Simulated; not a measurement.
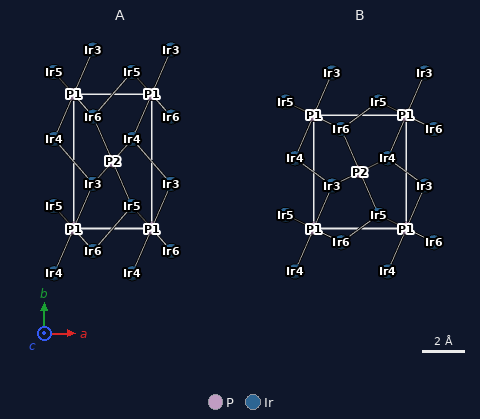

Two geometries of crystalline PIr2 (built on the marcasite_58 type) (coarse preliminary run), drawn at one scale. One is the start of a relaxation, the other its converged end. Style: ball-and-stick. Shown: the cell of the calculation, along the c axis.

Computed with DFT PBE, scalar-relativistic, plane waves, PAW. Settings: plane-wave cutoff 420 eV; k-point mesh 4 × 4 × 6; occupations gaussian; smearing width 0.1 eV; no spin polarisation; cell and atoms relaxed; force threshold 0.04 eV/Å; at most 70 steps.

> Which one is relaxed?

Structure A is the relaxed one. Case: marcasite type (Pnnm, No. 58). The energy falls by 4.547 eV per cell of the calculation in 10 accepted moves (12 points after the start). The largest force component goes from 5.2 to 0.0045 eV/Å. The pressure goes from 57.44 to −0.09 GPa. At 2 points the geometry stayed and the basis and grid were re-selected for the new cell (energy shift of 76.7 meV per cell of the calculation at most each time). The largest moves relative to the cell, 0.34 Å, are those of Ir3, Ir4, Ir5 and Ir6. Ir3 goes along [1 −1 0]. P stays in place. Cell: a 4.435 → 3.733 Å (−15.8 %), b 5.412 → 6.418 Å (+18.6 %), c 3.379 → 3.720 Å (+10.1 %). Volume +9.9 %. Near-neighbour distances that change, for instance: Ir3–Ir4 2.210 → 2.831 Å, P1–Ir3 2.234 → 2.331 Å, P1–Ir5 2.247 → 2.343 Å. Among the angles between lasting bonds that change: P2–Ir3–Ir4 107.6° → 85.3°, Ir3–P1–Ir5 88.1° → 74.9°, Ir3–P1–Ir6 91.9° → 105.1°. The space group stays Pnnm (No. 58).

Time and hardware: the PBE cell relaxation behind this (6 atoms in its input) took 2 min of wall time on one thread of Arm Neoverse V1, with a peak memory of 0.41 GiB. Command: `dft run input.yaml --threads 1 --pin off --max-ram 2560MiB --backend cpu --events-out ev --progress --plain --runs-dir out`. The host was shared, and the program was a development build.
